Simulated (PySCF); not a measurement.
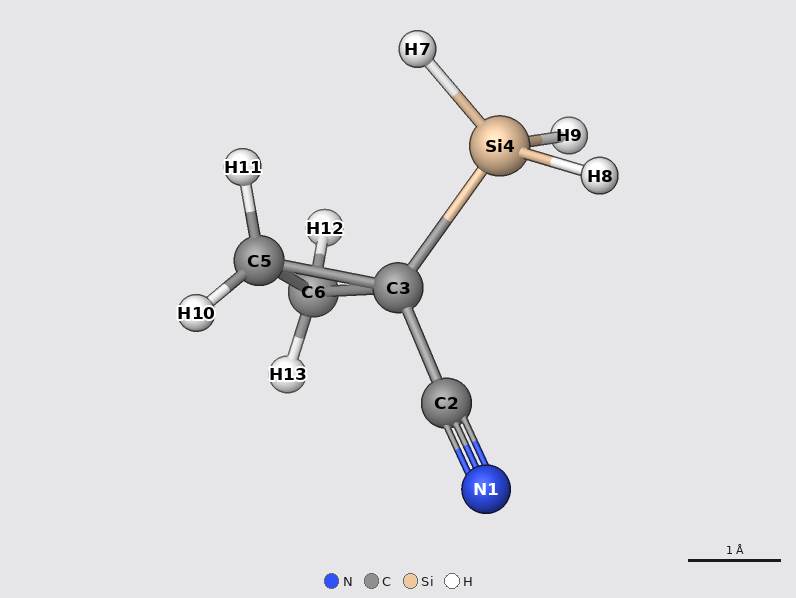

The view is orthographic, and the bar gives the scale. Geometry: a frame of a GFN2-xTB molecular-dynamics simulation, not a minimum.

Reconstruct the coordinates (Å) as seen: x to the right, y up, z towards the viewer, origin at the mean of the atomic positions.

```xyz
13
C4H7NSi
N    1.08  -2.57   1.06
C    0.65  -1.62   0.56
C    0.11  -0.36   0.10
Si   1.23   1.20   0.38
C   -1.41  -0.06   0.21
C   -0.82  -0.40  -1.12
H    0.33   2.27   0.72
H    2.33   0.88   1.25
H    1.99   1.32  -0.94
H   -2.10  -0.63   0.74
H   -1.59   0.97   0.45
H   -0.69   0.30  -1.94
H   -1.10  -1.31  -1.46
```

The PBE0/pcSseg-1 NMR shielding run behind this (13 atoms in its input) took 40 s (wall time) on one thread (processor not recorded).
